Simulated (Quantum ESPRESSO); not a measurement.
# Band structure of SbSI

A single layer of SbSI with a hexagonal cell, 3.8 Å from its lowest to its highest nuclei; a = 3.961 Å in the plane. The bands below were taken from a PBE calculation by Quantum ESPRESSO (a plane-wave cutoff of 1197 eV). Dots are the computed points. Zero is the top of the valence band.

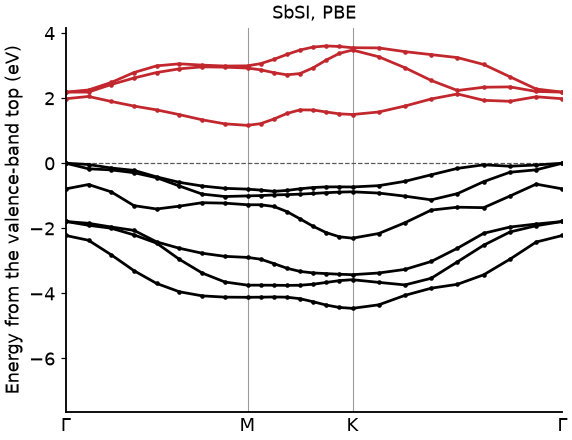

Along this path the valence-band top lies at Γ and the conduction-band bottom at M. That makes an indirect gap of 1.16 eV. Vertical transitions start at 1.96 eV, at M. The top valence bands (6 of them) reach down to −4.5 eV. PBE as a rule gives too small a gap, so the measured one is probably larger. Spin–orbit coupling is left out.

| point | highest filled (eV) | lowest empty (eV) | difference (eV) |
| --- | --- | --- | --- |
| Γ | 0.00 | 1.98 | 1.98 |
| M | −0.80 | 1.16 | 1.96 |
| K | −0.73 | 1.50 | 2.23 |

Wall times in the study that this comes from, which may hold more runs than are used here (Quantum ESPRESSO's pw.x, PBE, SbSI, 3 atoms, cutoff 88 Ry), all on 4 MPI ranks of Arm Neoverse V2, shared host:

| run | k-mesh | wall time |
| --- | --- | --- |
| SCF | 9×9×1 | 32 s |
| bands at fixed density | – | 18 s |

Each time is that of one step. Some steps read the files of earlier runs, which need not all be listed here.

[This study's Quantum ESPRESSO runs used version 7.5.]
